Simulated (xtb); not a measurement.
Optimise calculation of CH7BSi2

System: CH7BSi2.
Method: GFN1-xTB (xtb 6.7.1).

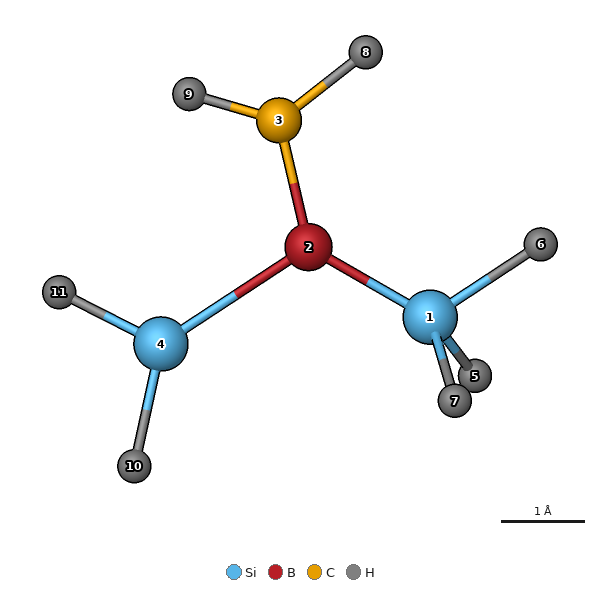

**Figure 1.** The structure as given in the input (ball-and-stick view, seen at a tilt; atoms are numbered from 1 in the order of the input).

Input file (mol.json):
```
{
 "schema_name": "qcschema_molecule",
 "schema_version": 2,
 "symbols": [
  "Si",
  "B",
  "C",
  "Si",
  "H",
  "H",
  "H",
  "H",
  "H",
  "H",
  "H"
 ],
 "geometry": [
  -1.16464577,
  2.57607276,
  -0.73371451,
  -0.00394764,
  -0.20014656,
  0.43175896,
  -0.53500036,
  -1.74222544,
  2.93874333,
  2.34398983,
  -2.39721019,
  -2.09341403,
  -2.61730281,
  3.01756381,
  -2.62293608,
  -2.95996496,
  4.19625591,
  1.14047806,
  0.66205421,
  4.71154832,
  -1.40606584,
  -2.38999899,
  -0.8006335,
  4.40138379,
  0.28270114,
  -3.73561249,
  3.14445703,
  3.76909844,
  -1.81485707,
  -4.53096231,
  2.98173271,
  -4.91710139,
  -1.49750213
 ],
 "molecular_charge": 0,
 "molecular_multiplicity": 1
}
```

Launched with:
```bash
xtb mol.json -o lax -v --gfn 1 > run.log 2> xtb.err
```

Output:
```
* xtb version 6.7.1
########################################################################
[ERROR] Program stopped due to fatal error
-2- reading geometry input 'mol.json' failed
-1- JSON support not enabled
########################################################################
```

Standard error:
```
ERROR STOP
Error termination. Backtrace:
abnormal termination of xtb
```

Outcome:

- outcome: refused by the program
- hardware: 1 thread of Arm Neoverse V1, 24 GiB of memory available, shared host

Diagnosis:

The program refused the input.

Timing: the xtb run behind this (11 atoms in its input) lasted 0.02 s of wall time on one thread of Arm Neoverse V1. The machine was shared with other jobs, which can slow a run.
